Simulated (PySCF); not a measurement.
# NMR shielding calculation of C5H11PSi

C5H11PSi, SMILES CP1CC=C([SiH3])C1, computed with GIAO LC-wPBE/pcSseg-1 NMR shielding, non-relativistic, gas phase (PySCF 2.14.0).

The geometry comes from this level: GFN2-xTB. It belongs to a series of runs on one base structure; here: LC-wPBE/pcSseg-1; grid level 1. Figures and captions count atoms from 1; the log counts them from 0 in places.

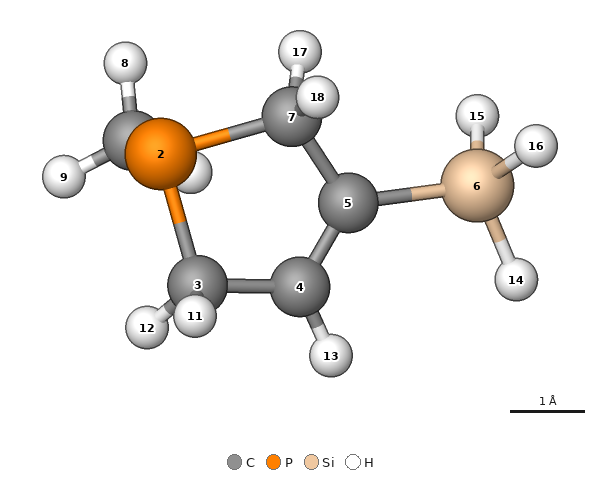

The structure as given in the input (ball-and-stick view, seen at a tilt; atoms are numbered from 1 in the order of the input). Bond lengths as drawn: C–C 1.33 to 1.50 Å, C–H 1.08 to 1.10 Å, C–P 1.85 to 1.87 Å, C–Si 1.88 Å and H–Si 1.46 to 1.47 Å.

**Input**
```
{"job": {"kind": "nmr", "xc": "LC-wPBE", "basis": "pcSseg-1", "pop": true, "grid": 1}, "charge": 0, "multiplicity": 1}
C     -2.317542     0.504864    -0.571044
P     -1.508740    -0.192781     0.944905
C     -0.753522    -1.696788     0.131721
C      0.475680    -1.212583    -0.571402
C      0.924599    -0.001237    -0.263294
Si     2.448073     0.824819    -0.983866
C      0.115283     0.717752     0.781009
H     -2.637258     1.524707    -0.363486
H     -3.198113    -0.089740    -0.808819
H     -1.631841     0.501993    -1.417617
H     -0.489749    -2.434163     0.897783
H     -1.469480    -2.171430    -0.544254
H      0.960729    -1.864354    -1.282879
H      3.063216    -0.073014    -1.960606
H      2.043353     2.075975    -1.635387
H      3.387673     1.128982     0.098334
H     -0.061692     1.766728     0.531192
H      0.640572     0.696588     1.741294
```

The first line tells a small driver script what to run in PySCF; the rest is the geometry in Å.

Command:
```bash
OMP_NUM_THREADS=1 python <driver script> task.json out
```

**Output**
```
final grid: 65920 points
cycle   1  E = -827.5785630823  dE =  1.029e+00  |g| = 2.805e-01  |ddm| = 3.783e+00
cycle   2  E = -827.6069603022  dE = -2.840e-02  |g| = 1.054e-01  |ddm| = 4.994e-01
cycle   3  E = -827.6097480752  dE = -2.788e-03  |g| = 5.032e-02  |ddm| = 1.667e-01
cycle   4  E = -827.6104418782  dE = -6.938e-04  |g| = 1.287e-02  |ddm| = 8.262e-02
cycle   5  E = -827.6104892690  dE = -4.739e-05  |g| = 4.749e-03  |ddm| = 2.234e-02
cycle   6  E = -827.6104960435  dE = -6.775e-06  |g| = 1.310e-03  |ddm| = 9.029e-03
cycle   7  E = -827.6104967067  dE = -6.632e-07  |g| = 3.437e-04  |ddm| = 3.614e-03
cycle   8  E = -827.6104967621  dE = -5.536e-08  |g| = 7.662e-05  |ddm| = 1.100e-03
cycle   9  E = -827.6104967653  dE = -3.180e-09  |g| = 2.535e-05  |ddm| = 2.795e-04
cycle  10  E = -827.6104967655  dE = -2.692e-10  |g| = 9.689e-06  |ddm| = 5.018e-05
converged SCF energy = -827.6104967655

GIAO shielding tensors (ppm)
atom      isotropic    diamagn.    paramagn.     s11        s22        s33       span
  0 C      178.616     253.244     -74.628    158.522    183.920    193.404     34.882
  1 P      366.907     965.416    -598.509    286.452    380.997    433.273    146.821
  2 C      152.729     254.742    -102.013    130.335    154.953    172.900     42.565
  3 C       34.869     254.235    -219.366    -86.265     56.525    134.348    220.612
  4 C       46.914     262.120    -215.206    -66.439     45.857    161.324    227.763
  5 Si     429.405     880.425    -451.020    394.519    422.236    471.459     76.940
  6 C      151.756     252.411    -100.654    128.587    151.355    175.327     46.740
  7 H       31.111      30.379       0.731     26.401     27.767     39.164     12.763
  8 H       31.164      29.975       1.189     26.294     27.765     39.434     13.140
  9 H       30.660      32.443      -1.782     25.066     31.807     35.109     10.043
 10 H       29.166      30.988      -1.822     24.241     26.574     36.685     12.444
 11 H       29.754      31.754      -2.000     25.544     27.565     36.153     10.609
 12 H       25.318      32.876      -7.558     22.380     25.422     28.152      5.772
 13 H       27.572      28.790      -1.217     23.648     26.412     32.657      9.009
 14 H       27.711      28.881      -1.170     24.280     26.389     32.465      8.185
 15 H       27.705      28.639      -0.933     24.263     25.913     32.940      8.677
 16 H       29.791      32.913      -3.122     25.295     28.929     35.148      9.852
 17 H       29.219      31.676      -2.457     23.782     27.703     36.173     12.391
```

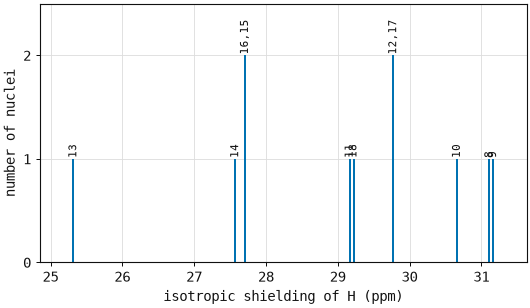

Isotropic shieldings of the hydrogen nuclei in this fixed geometry, labelled by atom number; shielding grows to the right, so chemical shift grows to the left. The least shielded is H13 (25.3 ppm), the most shielded H9 (31.2 ppm).

**Results in brief**

| quantity | value |
| --- | --- |
| outcome | converged |
| total energy | −827.610497 hartree |
| HOMO | −9.31 eV |
| LUMO | 2.13 eV |
| dipole moment | 0.97 D |
| isotropic shielding, C | 34.9 to 178.6 ppm |
| isotropic shielding, P | 366.9 ppm |
| isotropic shielding, Si | 429.4 ppm |
| isotropic shielding, H | 25.3 to 31.2 ppm |
| hardware | 1 CPU thread, shared host |
| wall time | 39 s |
| peak memory | 1 GiB |

**Notes**

Settings chosen away from the usual ones: LC-wPBE/pcSseg-1; grid level 1.

Hardware: one thread of Arm Neoverse V1. The machine was shared with other jobs.
